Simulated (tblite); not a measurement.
**Geometry relaxation of C$_{3}$H$_{8}$N (charge −1) (part 1 of 2)**

The run: geometry relaxation of C$_{3}$H$_{8}$N, charge −1. Method and program: GFN2-xTB geometry optimisation, gas phase (tblite 0.8.0).

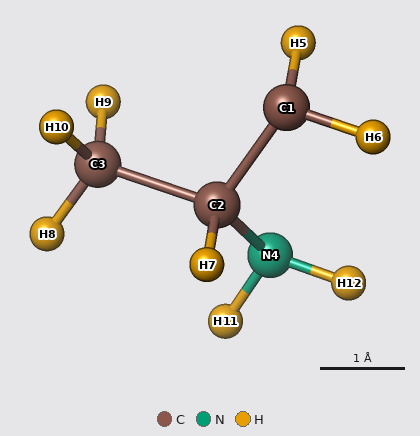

**Figure 1.** The structure as given in the input (ball-and-stick view, seen at a tilt; atoms are numbered from 1 in the order of the input). Bond lengths as drawn: C–C 1.51 to 1.56 Å, C–H 1.09 to 1.13 Å, C–N 1.45 Å and H–N 1.01 to 1.02 Å.

### Input
```
{"job": {"kind": "relax", "xc": "GFN2-xTB", "basis": "xTB"}, "charge": -1, "multiplicity": 1}
C     -0.637800     1.166600     0.366000
C     -0.061500    -0.011200    -0.378200
C      1.352500    -0.363700     0.177800
N     -0.923900    -1.159800    -0.208800
H     -0.764500     0.948800     1.456400
H     -1.663300     1.417400    -0.034000
H      0.062400     0.270300    -1.436000
H      1.777500    -1.211300    -0.351300
H      1.293700    -0.615000     1.244300
H      2.015000     0.489200     0.049700
H     -0.567300    -1.993400    -0.685000
H     -1.865500    -0.998500    -0.543300
```

The first line tells a small driver script what to run in tblite; the rest is the geometry in Å.

Command:
```bash
OMP_NUM_THREADS=1 python <driver script> task.json out
```

### Output
```
step      E/eV     max force
  0    -366.78600    1.898
  1    -366.88683    0.980
  2    -366.94458    0.421
  3    -366.95704    0.332
  4    -366.96348    0.198
  5    -366.96886    0.218
  6    -366.97382    0.198
  7    -366.97723    0.153
  8    -366.98006    0.156
  9    -366.98303    0.160
 10    -366.98570    0.133
 11    -366.98770    0.127
 12    -366.98945    0.141
 13    -366.99148    0.144
 14    -366.99369    0.128
 15    -366.99557    0.115
 16    -366.99681    0.093
 17    -366.99764    0.089
 18    -366.99825    0.079
 19    -366.99861    0.049
 20    -366.99888    0.047
 21    -366.99917    0.056
 22    -366.99955    0.072
 23    -366.99994    0.067
 24    -367.00026    0.042
 25    -367.00051    0.044
 26    -367.00081    0.055
 27    -367.00125    0.084
 28    -367.00184    0.086
 29    -367.00242    0.064
 30    -367.00291    0.068
 31    -367.00333    0.065
 32    -367.00371    0.074
 33    -367.00406    0.059
 34    -367.00438    0.038
 35    -367.00460    0.068
 36    -367.00475    0.068
 37    -367.00493    0.045
 38    -367.00518    0.037
 39    -367.00537    0.035
 40    -367.00557    0.036
 41    -367.00569    0.022
 42    -367.00575    0.019
 43    -367.00580    0.017
 44    -367.00585    0.018
 45    -367.00588    0.017
 46    -367.00590    0.012
 47    -367.00591    0.009
```

### Trajectory as extended XYZ (Å, eV, eV/Å), 39 of the 48 frames kept, from step=0 to step=47
```
12
Properties=species:S:1:pos:R:3:forces:R:3 step=0 energy=-366.78600
C    -0.6378    1.1666    0.3660    0.5620   1.1740  -0.1580
C    -0.0615   -0.0112   -0.3782    0.3190   1.2780   1.3670
C     1.3525   -0.3637    0.1778   -0.7000   0.1240   0.0210
N    -0.9239   -1.1598   -0.2088   -0.1140  -1.6870   0.1240
H    -0.7645    0.9488    1.4564   -0.1050  -0.3280  -0.2010
H    -1.6633    1.4174   -0.0340    0.0800  -0.3120   0.0370
H     0.0624    0.2703   -1.4360    0.0420  -0.0750  -0.4740
H     1.7775   -1.2113   -0.3513    0.1200  -0.2980  -0.1530
H     1.2937   -0.6150    1.2443   -0.0730   0.1240  -0.3180
H     2.0150    0.4892    0.0497   -0.0740   0.0310   0.0450
H    -0.5673   -1.9934   -0.6850   -0.0020  -0.3310  -0.2120
H    -1.8655   -0.9985   -0.5433   -0.0560   0.3000  -0.0770
12
Properties=species:S:1:pos:R:3:forces:R:3 step=1 energy=-366.88683
C    -0.6298    1.1834    0.3637    0.3590   0.9100   0.0640
C    -0.0569    0.0071   -0.3587   -0.0090   0.6080   0.4800
C     1.3425   -0.3620    0.1781   -0.1740   0.0730  -0.0730
N    -0.9255   -1.1839   -0.2070   -0.1920  -0.5980   0.3020
H    -0.7660    0.9441    1.4535   -0.0590  -0.1760  -0.2350
H    -1.6622    1.4129   -0.0335    0.1220  -0.2390   0.0200
H     0.0630    0.2692   -1.4428   -0.0370  -0.1520   0.0340
H     1.7792   -1.2156   -0.3535   -0.0710  -0.0570  -0.0400
H     1.2927   -0.6132    1.2398   -0.0830   0.0750  -0.1470
H     2.0139    0.4897    0.0504   -0.1150  -0.0490   0.0570
H    -0.5673   -1.9982   -0.6880    0.1290  -0.5250  -0.4290
H    -1.8662   -0.9942   -0.5444    0.1290   0.1310  -0.0340
12
Properties=species:S:1:pos:R:3:forces:R:3 step=2 energy=-366.94458
C    -0.6180    1.2122    0.3648    0.1280   0.3830   0.1180
C    -0.0558    0.0283   -0.3405   -0.1080   0.0220  -0.1650
C     1.3351   -0.3595    0.1762    0.1010   0.0150  -0.0400
N    -0.9310   -1.2065   -0.1986    0.0870  -0.1250   0.2180
H    -0.7680    0.9381    1.4465   -0.0090   0.0060  -0.1670
H    -1.6587    1.4054   -0.0328    0.1370  -0.0880   0.0100
H     0.0622    0.2649   -1.4438   -0.1220  -0.1550   0.3440
H     1.7778   -1.2183   -0.3552   -0.2080   0.0970   0.0060
H     1.2902   -0.6107    1.2346   -0.0780   0.0290  -0.0140
H     2.0106    0.4885    0.0521   -0.0560  -0.0200   0.0400
H    -0.5639   -2.0134   -0.7002   -0.0010  -0.1510  -0.2980
H    -1.8631   -0.9896   -0.5456    0.1290  -0.0150  -0.0510
12
Properties=species:S:1:pos:R:3:forces:R:3 step=4 energy=-366.96348
C    -0.6078    1.2356    0.3676    0.0470  -0.1160  -0.0560
C    -0.0578    0.0368   -0.3366   -0.0050  -0.1530   0.0410
C     1.3340   -0.3573    0.1748   -0.0030   0.0440   0.0300
N    -0.9293   -1.2218   -0.1881    0.1140   0.0300   0.0230
H    -0.7690    0.9368    1.4379    0.0190   0.0880  -0.0110
H    -1.6516    1.4000   -0.0322    0.0730   0.0560  -0.0130
H     0.0559    0.2570   -1.4314   -0.1330  -0.0800   0.1230
H     1.7684   -1.2160   -0.3564   -0.1580   0.0440  -0.0360
H     1.2857   -0.6085    1.2320   -0.0610   0.0110   0.0240
H     2.0080    0.4883    0.0542    0.0270   0.0460   0.0140
H    -0.5640   -2.0221   -0.7165   -0.0550   0.1190  -0.1400
H    -1.8551   -0.9894   -0.5477    0.1350  -0.0880   0.0010
12
Properties=species:S:1:pos:R:3:forces:R:3 step=5 energy=-366.96886
C    -0.6034    1.2399    0.3671    0.0170  -0.2030  -0.0780
C    -0.0586    0.0351   -0.3348    0.0260  -0.1090   0.1550
C     1.3337   -0.3553    0.1751   -0.0360   0.0390   0.0560
N    -0.9255   -1.2257   -0.1841    0.0840  -0.0130  -0.0310
H    -0.7688    0.9388    1.4347    0.0290   0.0980   0.0470
H    -1.6473    1.3998   -0.0323    0.0390   0.0890  -0.0330
H     0.0502    0.2521   -1.4235   -0.1050  -0.0470  -0.0410
H     1.7608   -1.2139   -0.3578   -0.0990   0.0020  -0.0500
H     1.2826   -0.6075    1.2318   -0.0430   0.0090   0.0280
H     2.0079    0.4895    0.0553    0.0320   0.0490   0.0080
H    -0.5656   -2.0216   -0.7256   -0.0220   0.1510  -0.0900
H    -1.8486   -0.9919   -0.5484    0.0780  -0.0660   0.0270
12
Properties=species:S:1:pos:R:3:forces:R:3 step=6 energy=-366.97382
C    -0.5990    1.2398    0.3654   -0.0220  -0.1910  -0.0460
C    -0.0591    0.0308   -0.3309    0.0370  -0.0150   0.1570
C     1.3333   -0.3529    0.1765   -0.0350   0.0110   0.0610
N    -0.9204   -1.2291   -0.1807    0.0320  -0.0930  -0.0440
H    -0.7679    0.9430    1.4327    0.0370   0.0980   0.0900
H    -1.6422    1.4015   -0.0331    0.0140   0.0980  -0.0540
H     0.0425    0.2465   -1.4166   -0.0650  -0.0240  -0.1500
H     1.7515   -1.2117   -0.3600   -0.0340  -0.0280  -0.0440
H     1.2787   -0.6064    1.2325   -0.0150   0.0060   0.0370
H     2.0084    0.4916    0.0565    0.0170   0.0320   0.0070
H    -0.5674   -2.0181   -0.7364    0.0410   0.1260  -0.0630
H    -1.8409   -0.9957   -0.5484   -0.0060  -0.0200   0.0510
12
Properties=species:S:1:pos:R:3:forces:R:3 step=7 energy=-366.97723
C    -0.5967    1.2361    0.3638   -0.0510  -0.1030   0.0080
C    -0.0591    0.0270   -0.3267    0.0250   0.0610   0.0620
C     1.3330   -0.3511    0.1786   -0.0140  -0.0170   0.0400
N    -0.9162   -1.2325   -0.1789   -0.0250  -0.1360  -0.0230
H    -0.7665    0.9480    1.4329    0.0380   0.0880   0.0950
H    -1.6384    1.4045   -0.0348    0.0070   0.0850  -0.0610
H     0.0358    0.2420   -1.4138   -0.0320  -0.0210  -0.1480
H     1.7441   -1.2103   -0.3622    0.0100  -0.0320  -0.0210
H     1.2757   -0.6056    1.2338    0.0090   0.0020   0.0420
H     2.0090    0.4935    0.0576   -0.0050   0.0040   0.0110
H    -0.5677   -2.0135   -0.7453    0.0970   0.0580  -0.0740
H    -1.8355   -0.9988   -0.5474   -0.0580   0.0110   0.0690
12
Properties=species:S:1:pos:R:3:forces:R:3 step=9 energy=-366.98303
C    -0.5963    1.2267    0.3629   -0.0580   0.0920   0.0650
C    -0.0588    0.0245   -0.3198   -0.0410   0.0760  -0.1100
C     1.3325   -0.3496    0.1833    0.0070  -0.0390  -0.0250
N    -0.9117   -1.2452   -0.1763   -0.0490  -0.0880  -0.0060
H    -0.7621    0.9613    1.4382    0.0200   0.0570   0.0350
H    -1.6313    1.4142   -0.0410    0.0070   0.0430  -0.0270
H     0.0232    0.2328   -1.4153    0.0140  -0.0210   0.0070
H     1.7327   -1.2094   -0.3661    0.0600  -0.0080   0.0450
H     1.2718   -0.6042    1.2386    0.0410  -0.0080   0.0150
H     2.0091    0.4961    0.0602   -0.0280  -0.0500   0.0200
H    -0.5616   -2.0044   -0.7660    0.1120  -0.0480  -0.1030
H    -1.8302   -1.0035   -0.5412   -0.0840  -0.0070   0.0840
12
Properties=species:S:1:pos:R:3:forces:R:3 step=10 energy=-366.98570
C    -0.5975    1.2242    0.3639   -0.0280   0.1240   0.0400
C    -0.0593    0.0258   -0.3178   -0.0620   0.0300  -0.1050
C     1.3319   -0.3498    0.1852   -0.0080  -0.0280  -0.0400
N    -0.9108   -1.2550   -0.1754   -0.0170  -0.0260  -0.0370
H    -0.7593    0.9697    1.4422    0.0040   0.0430  -0.0080
H    -1.6275    1.4205   -0.0450   -0.0020   0.0320   0.0050
H     0.0171    0.2276   -1.4168    0.0250  -0.0080   0.0780
H     1.7287   -1.2096   -0.3672    0.0700   0.0010   0.0690
H     1.2708   -0.6037    1.2414    0.0440  -0.0120  -0.0150
H     2.0085    0.4963    0.0620   -0.0230  -0.0600   0.0180
H    -0.5553   -2.0008   -0.7792    0.0620  -0.0430  -0.0870
H    -1.8300   -1.0060   -0.5357   -0.0640  -0.0530   0.0820
12
Properties=species:S:1:pos:R:3:forces:R:3 step=11 energy=-366.98770
C    -0.5988    1.2245    0.3651    0.0100   0.0940  -0.0080
C    -0.0608    0.0278   -0.3172   -0.0560  -0.0160  -0.0410
C     1.3309   -0.3504    0.1861   -0.0270  -0.0110  -0.0320
N    -0.9103   -1.2634   -0.1757    0.0210   0.0270  -0.0630
H    -0.7571    0.9769    1.4451   -0.0100   0.0350  -0.0380
H    -1.6248    1.4259   -0.0479   -0.0160   0.0320   0.0310
H     0.0130    0.2237   -1.4171    0.0250   0.0140   0.0970
H     1.7272   -1.2098   -0.3667    0.0670   0.0010   0.0710
H     1.2710   -0.6035    1.2430    0.0350  -0.0160  -0.0360
H     2.0077    0.4952    0.0638   -0.0100  -0.0500   0.0100
H    -0.5495   -1.9987   -0.7909    0.0020  -0.0120  -0.0620
H    -1.8311   -1.0089   -0.5299   -0.0400  -0.0980   0.0710
12
Properties=species:S:1:pos:R:3:forces:R:3 step=12 energy=-366.98945
C    -0.5996    1.2266    0.3657    0.0380   0.0390  -0.0510
C    -0.0629    0.0294   -0.3171   -0.0300  -0.0510   0.0320
C     1.3293   -0.3511    0.1862   -0.0330   0.0030  -0.0120
N    -0.9096   -1.2702   -0.1774    0.0500   0.0590  -0.0670
H    -0.7555    0.9835    1.4468   -0.0200   0.0310  -0.0530
H    -1.6230    1.4311   -0.0497   -0.0280   0.0350   0.0470
H     0.0103    0.2208   -1.4160    0.0210   0.0390   0.0720
H     1.7275   -1.2102   -0.3649    0.0540  -0.0060   0.0570
H     1.2719   -0.6037    1.2436    0.0180  -0.0180  -0.0400
H     2.0068    0.4934    0.0654    0.0020  -0.0260  -0.0010
H    -0.5446   -1.9972   -0.8015   -0.0490   0.0230  -0.0380
H    -1.8331   -1.0132   -0.5236   -0.0230  -0.1280   0.0540
12
Properties=species:S:1:pos:R:3:forces:R:3 step=14 energy=-366.99369
C    -0.5993    1.2327    0.3640    0.0460  -0.0550  -0.0740
C    -0.0693    0.0293   -0.3152    0.0440  -0.0520   0.1000
C     1.3245   -0.3528    0.1863    0.0080   0.0060   0.0410
N    -0.9048   -1.2817   -0.1849    0.0450   0.0380  -0.0110
H    -0.7530    1.0013    1.4474   -0.0250   0.0180  -0.0530
H    -1.6208    1.4458   -0.0508   -0.0260   0.0210   0.0470
H     0.0052    0.2174   -1.4095    0.0190   0.0840  -0.0450
H     1.7315   -1.2116   -0.3574    0.0080  -0.0270  -0.0010
H     1.2747   -0.6055    1.2431   -0.0280  -0.0210   0.0090
H     2.0049    0.4881    0.0688    0.0130   0.0400  -0.0270
H    -0.5368   -1.9914   -0.8288   -0.1060   0.0720  -0.0030
H    -1.8394   -1.0321   -0.5054    0.0020  -0.1260   0.0190
12
Properties=species:S:1:pos:R:3:forces:R:3 step=15 energy=-366.99557
C    -0.5983    1.2343    0.3616    0.0230  -0.0500  -0.0410
C    -0.0716    0.0271   -0.3132    0.0600  -0.0050   0.0500
C     1.3230   -0.3535    0.1872    0.0350  -0.0030   0.0460
N    -0.9012   -1.2850   -0.1888    0.0120  -0.0110   0.0310
H    -0.7525    1.0101    1.4461   -0.0160   0.0080  -0.0350
H    -1.6204    1.4531   -0.0499   -0.0080   0.0000   0.0280
H     0.0034    0.2179   -1.4065    0.0250   0.0820  -0.0760
H     1.7335   -1.2126   -0.3535   -0.0110  -0.0290  -0.0230
H     1.2754   -0.6070    1.2432   -0.0390  -0.0170   0.0400
H     2.0043    0.4864    0.0696    0.0050   0.0530  -0.0300
H    -0.5360   -1.9870   -0.8417   -0.0890   0.0590  -0.0060
H    -1.8423   -1.0444   -0.4965    0.0030  -0.0860   0.0150
12
Properties=species:S:1:pos:R:3:forces:R:3 step=16 energy=-366.99681
C    -0.5972    1.2344    0.3594   -0.0010  -0.0210  -0.0050
C    -0.0721    0.0252   -0.3116    0.0530   0.0410  -0.0160
C     1.3229   -0.3541    0.1886    0.0410  -0.0090   0.0310
N    -0.8984   -1.2872   -0.1905   -0.0110  -0.0480   0.0510
H    -0.7524    1.0163    1.4445   -0.0050  -0.0040  -0.0160
H    -1.6201    1.4581   -0.0489    0.0090  -0.0200   0.0050
H     0.0024    0.2196   -1.4053    0.0330   0.0610  -0.0620
H     1.7342   -1.2136   -0.3514   -0.0170  -0.0220  -0.0240
H     1.2750   -0.6082    1.2441   -0.0360  -0.0100   0.0500
H     2.0040    0.4863    0.0697   -0.0050   0.0430  -0.0210
H    -0.5372   -1.9829   -0.8508   -0.0570   0.0290  -0.0150
H    -1.8438   -1.0544   -0.4901   -0.0050  -0.0410   0.0210
12
Properties=species:S:1:pos:R:3:forces:R:3 step=17 energy=-366.99764
C    -0.5964    1.2339    0.3578   -0.0140   0.0030   0.0160
C    -0.0716    0.0247   -0.3107    0.0330   0.0620  -0.0550
C     1.3236   -0.3546    0.1902    0.0270  -0.0070   0.0100
N    -0.8966   -1.2901   -0.1905   -0.0170  -0.0540   0.0430
H    -0.7523    1.0209    1.4433    0.0060  -0.0140  -0.0010
H    -1.6193    1.4613   -0.0484    0.0190  -0.0320  -0.0120
H     0.0019    0.2214   -1.4055    0.0370   0.0350  -0.0290
H     1.7339   -1.2146   -0.3506   -0.0160  -0.0080  -0.0120
H     1.2739   -0.6092    1.2458   -0.0250   0.0000   0.0360
H     2.0036    0.4871    0.0695   -0.0100   0.0210  -0.0080
H    -0.5388   -1.9793   -0.8582   -0.0290   0.0010  -0.0210
H    -1.8447   -1.0622   -0.4852   -0.0100  -0.0080   0.0320
12
Properties=species:S:1:pos:R:3:forces:R:3 step=19 energy=-366.99861
C    -0.5959    1.2339    0.3565   -0.0100   0.0000   0.0110
C    -0.0696    0.0276   -0.3111   -0.0010   0.0260  -0.0290
C     1.3248   -0.3551    0.1925   -0.0140   0.0110  -0.0120
N    -0.8950   -1.2971   -0.1891    0.0030  -0.0030  -0.0090
H    -0.7514    1.0261    1.4421    0.0180  -0.0230   0.0090
H    -1.6172    1.4640   -0.0488    0.0140  -0.0270  -0.0280
H     0.0028    0.2247   -1.4069    0.0290   0.0000   0.0170
H     1.7327   -1.2161   -0.3498   -0.0150   0.0170   0.0110
H     1.2714   -0.6101    1.2491   -0.0100   0.0160  -0.0120
H     2.0027    0.4886    0.0694    0.0000  -0.0110   0.0140
H    -0.5415   -1.9753   -0.8695   -0.0110  -0.0220  -0.0180
H    -1.8463   -1.0719   -0.4767   -0.0050   0.0160   0.0460
12
Properties=species:S:1:pos:R:3:forces:R:3 step=20 energy=-366.99888
C    -0.5960    1.2342    0.3565   -0.0030  -0.0130   0.0000
C    -0.0690    0.0296   -0.3118   -0.0060  -0.0040   0.0020
C     1.3247   -0.3550    0.1928   -0.0200   0.0170  -0.0090
N    -0.8947   -1.2994   -0.1889    0.0160   0.0190  -0.0270
H    -0.7508    1.0268    1.4419    0.0170  -0.0220   0.0070
H    -1.6163    1.4638   -0.0497    0.0050  -0.0180  -0.0260
H     0.0040    0.2258   -1.4072    0.0210  -0.0040   0.0150
H     1.7322   -1.2163   -0.3493   -0.0150   0.0180   0.0120
H     1.2705   -0.6099    1.2497   -0.0090   0.0190  -0.0230
H     2.0024    0.4888    0.0696    0.0100  -0.0120   0.0160
H    -0.5426   -1.9749   -0.8729   -0.0150  -0.0170  -0.0130
H    -1.8470   -1.0740   -0.4732   -0.0010   0.0150   0.0450
12
Properties=species:S:1:pos:R:3:forces:R:3 step=21 energy=-366.99917
C    -0.5962    1.2341    0.3565    0.0040  -0.0220  -0.0110
C    -0.0683    0.0316   -0.3126   -0.0070  -0.0340   0.0290
C     1.3242   -0.3546    0.1930   -0.0180   0.0190  -0.0020
N    -0.8940   -1.3015   -0.1892    0.0250   0.0340  -0.0370
H    -0.7498    1.0270    1.4419    0.0120  -0.0190   0.0020
H    -1.6153    1.4633   -0.0511   -0.0060  -0.0070  -0.0190
H     0.0059    0.2270   -1.4073    0.0100  -0.0050   0.0040
H     1.7313   -1.2160   -0.3486   -0.0130   0.0150   0.0080
H     1.2693   -0.6094    1.2499   -0.0100   0.0190  -0.0230
H     2.0023    0.4887    0.0702    0.0190  -0.0060   0.0160
H    -0.5441   -1.9749   -0.8767   -0.0190  -0.0080  -0.0090
H    -1.8479   -1.0761   -0.4685    0.0030   0.0140   0.0410
12
Properties=species:S:1:pos:R:3:forces:R:3 step=22 energy=-366.99955
C    -0.5964    1.2336    0.3562    0.0090  -0.0220  -0.0180
C    -0.0676    0.0334   -0.3134   -0.0070  -0.0570   0.0430
C     1.3235   -0.3536    0.1933   -0.0060   0.0140   0.0070
N    -0.8925   -1.3035   -0.1903    0.0280   0.0380  -0.0390
H    -0.7481    1.0270    1.4418    0.0020  -0.0160  -0.0050
H    -1.6141    1.4624   -0.0533   -0.0190   0.0030  -0.0060
H     0.0087    0.2287   -1.4072   -0.0030  -0.0060  -0.0120
H     1.7298   -1.2154   -0.3474   -0.0060   0.0050   0.0010
H     1.2674   -0.6083    1.2498   -0.0100   0.0170  -0.0120
H     2.0026    0.4886    0.0713    0.0270   0.0030   0.0130
H    -0.5468   -1.9748   -0.8822   -0.0210   0.0040  -0.0070
H    -1.8490   -1.0787   -0.4611    0.0070   0.0170   0.0350
12
Properties=species:S:1:pos:R:3:forces:R:3 step=24 energy=-367.00026
C    -0.5966    1.2311    0.3548    0.0050   0.0070  -0.0140
C    -0.0666    0.0334   -0.3144   -0.0010  -0.0360   0.0040
C     1.3225   -0.3512    0.1943    0.0220  -0.0070   0.0110
N    -0.8879   -1.3050   -0.1942    0.0100   0.0090  -0.0070
H    -0.7449    1.0262    1.4412   -0.0220  -0.0130  -0.0150
H    -1.6125    1.4607   -0.0578   -0.0280   0.0050   0.0210
H     0.0137    0.2315   -1.4071   -0.0200  -0.0140  -0.0260
H     1.7263   -1.2138   -0.3452    0.0180  -0.0150  -0.0070
H     1.2629   -0.6053    1.2498   -0.0030   0.0070   0.0210
H     2.0046    0.4887    0.0742    0.0190   0.0100   0.0050
H    -0.5537   -1.9739   -0.8939   -0.0110   0.0150  -0.0160
H    -1.8504   -1.0831   -0.4442    0.0120   0.0320   0.0240
12
Properties=species:S:1:pos:R:3:forces:R:3 step=25 energy=-367.00051
C    -0.5965    1.2302    0.3539   -0.0010   0.0180  -0.0070
C    -0.0664    0.0320   -0.3147    0.0050  -0.0040  -0.0240
C     1.3228   -0.3505    0.1949    0.0230  -0.0150   0.0050
N    -0.8859   -1.3047   -0.1958    0.0000  -0.0080   0.0120
H    -0.7444    1.0254    1.4406   -0.0270  -0.0130  -0.0160
H    -1.6128    1.4603   -0.0588   -0.0230  -0.0010   0.0250
H     0.0148    0.2320   -1.4075   -0.0190  -0.0200  -0.0210
H     1.7256   -1.2135   -0.3446    0.0280  -0.0170  -0.0010
H     1.2614   -0.6040    1.2503    0.0030   0.0040   0.0260
H     2.0059    0.4890    0.0753    0.0060   0.0040   0.0030
H    -0.5564   -1.9732   -0.8978   -0.0050   0.0140  -0.0220
H    -1.8505   -1.0836   -0.4382    0.0100   0.0380   0.0200
```

Time and hardware: the GFN2-xTB geometry optimisation behind this (12 atoms in its input) took 0.13 s of wall time on one thread of Intel Xeon Platinum 8488C. The host was shared with other jobs, which can slow a run.
